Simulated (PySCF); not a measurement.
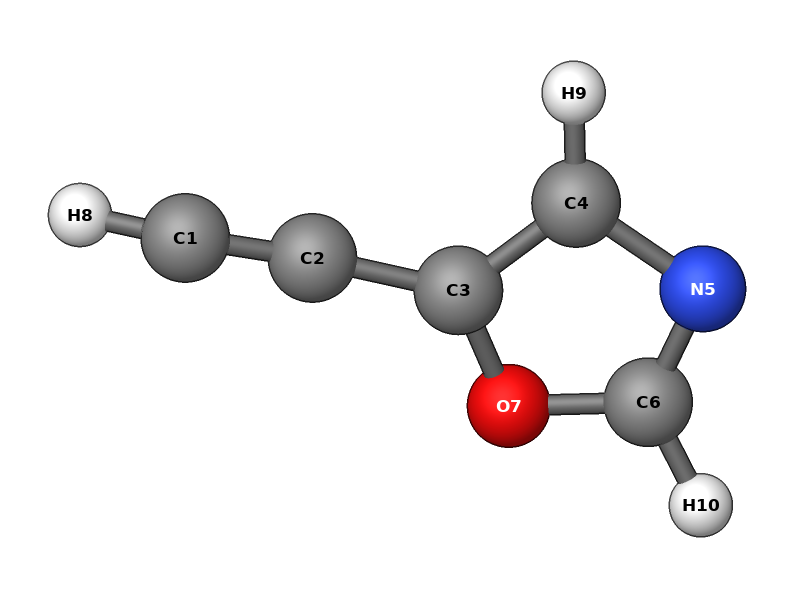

The questions are on isotropic NMR shieldings of the H atoms. Geometry: a frame of a GFN2-xTB molecular-dynamics simulation, not a minimum. Level of theory: GIAO PBE0/pcSseg-1 NMR shielding, non-relativistic, gas phase (PySCF 2.14.0).

List the isotropic NMR shieldings of the H atoms.

| atom | σ (ppm) |
| --- | --- |
| H8 | 27.76 |
| H9 | 23.62 |
| H10 | 23.91 |

Time and hardware: the PBE0/pcSseg-1 NMR shielding run behind this (10 atoms in its input) took 29 s (wall time) on one thread (processor not recorded).
